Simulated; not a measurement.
**FGaH$_{2}$ (SMILES [F][GaH2]): density, localisation and related maps**

The calculation's input:

```
crystal:
  periodic: [false, false, false]
  atoms:
    - { symbol: F, position_ang: [-0.4841, -0.557, 1.3241] }
    - { symbol: Ga, position_ang: [-0.0759, 0.4117, -0.2022] }
    - { symbol: H, position_ang: [-0.9325, -0.5331, -1.2292] }
    - { symbol: H, position_ang: [1.548, 0.618, 0.0871] }
basis:
  gaussian: { orbitals: def2-SVP }
hamiltonian:
  xc: r2scan
  dispersion: d4
relax:
  f_tol: 0.02
  max_steps: 40
scf:
  lower_state_search: "off"
output:
  orbitals: {}
```

Run with:

```sh
dft run input.yaml --threads 1 --pin off --max-ram 2048MiB --backend cpu --events-out ev --progress --plain --runs-dir out
```

The fields are those of the relaxed geometry.

Level of theory: RKS r2SCAN-D4/def2-SVP.

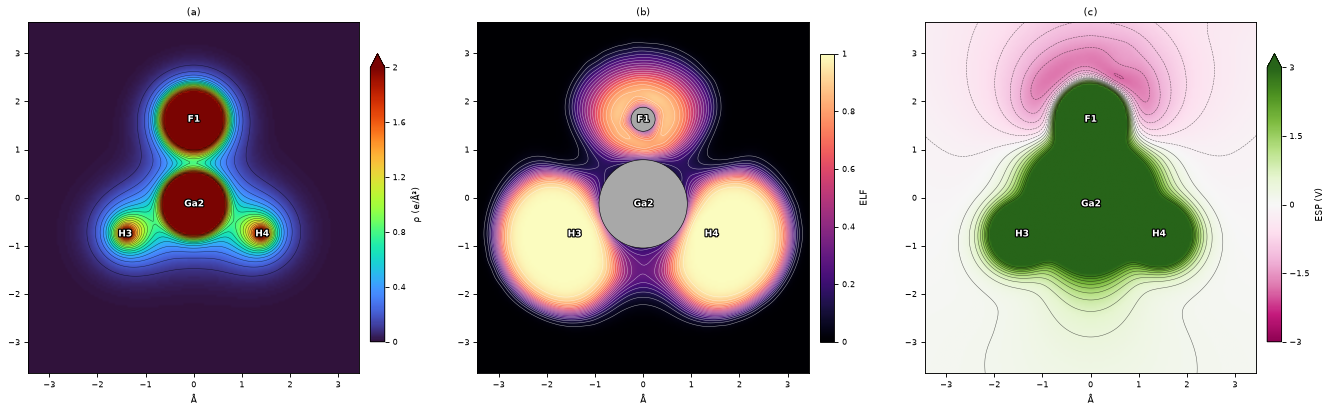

Figure 1. (a) electron density; (b) ELF; (c) electrostatic potential on the molecular plane. Grey discs cover the atomic cores in the ELF map.

Question: What do the fields say about this system?

Answer:
- Atoms in the plane: F, Ga and H.
- Ga–F (1.76 Å): the density is about 0.81 e/Å³ at the midpoint; the ELF peaks at about 0.85 in the valence shell of F, 0.5 Å from its nucleus, and is about 0.15 at the midpoint.
- Ga–H (1.55 Å): ρ is about 1 e/Å³ halfway; the ELF climbs to about 1 towards the hydrogen.
- The ELF also peaks beside F1, away from the bonds: lone-pair regions.
- In this plane, outside the dense part of the molecule, the potential is most negative (−1.9 V) near F1.

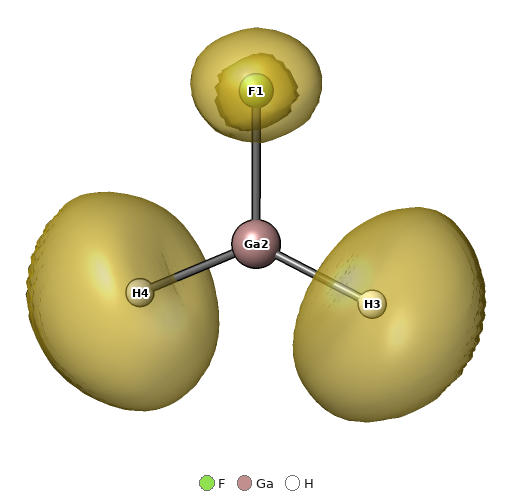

Figure 2. Isosurface of the electron localisation function at 0.8 (yellow), seen at a tilt. Core shells and regions of very low density are left out.

Question: Where are the electrons localised?

Answer: At this value the surface marks out two regions around hydrogen nuclei and one region wrapped around F (its valence shell).

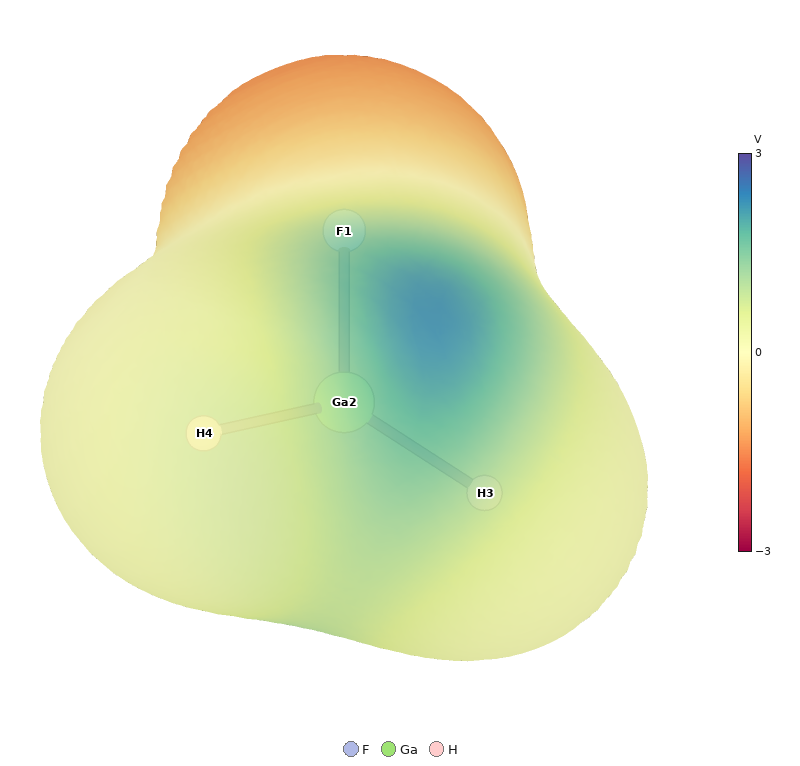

Figure 3. The molecular electrostatic potential painted on the density surface at 0.001 e/bohr³, seen at a tilt; red is negative and blue positive.

Question: Describe the electrostatic potential map.

Answer: The most negative region (about −1.4 V) lies over F1, the most positive (about +2.3 V) over Ga2.

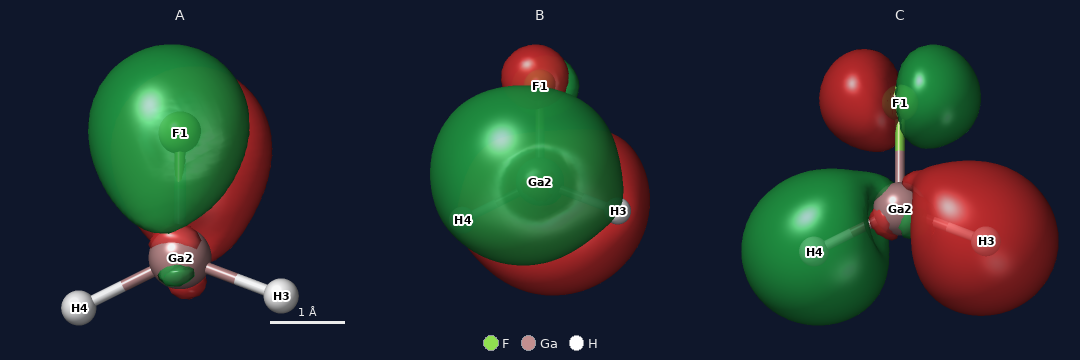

Figure 4. Three frontier orbitals at ±0.08 Å⁻³ᐟ² (green and red are the two phases), in no order.

Question: Which picture is the HOMO−1, the HOMO and the LUMO?

Answer: A is the HOMO−1 (−9.06 eV). It lies mainly on F1 (about 90 %); it changes sign across the molecular plane (π type). C is the HOMO (−7.78 eV). By Hirshfeld shares it lies mainly on F1 (about 35 %), Ga2 (about 25 %), H3 (about 20 %) and H4 (about 20 %); it is symmetric in the molecular plane (an in-plane orbital: σ, lone-pair or in-plane π type). B is the LUMO (−2.02 eV). By Hirshfeld shares it lies mainly on Ga2 (about 85 %) and F1 (about 5 %); it changes sign across the molecular plane (π type).

Question: What is the HOMO–LUMO gap?

Answer: 5.76 eV between the orbital energies.

Run time: the r2SCAN-D4/def2-SVP relaxation behind this (4 atoms in its input) took 3.2 s (wall time) on one thread of Intel Xeon 6975P-C (Granite Rapids). The host was shared, so the time is rough. The program was a development build.
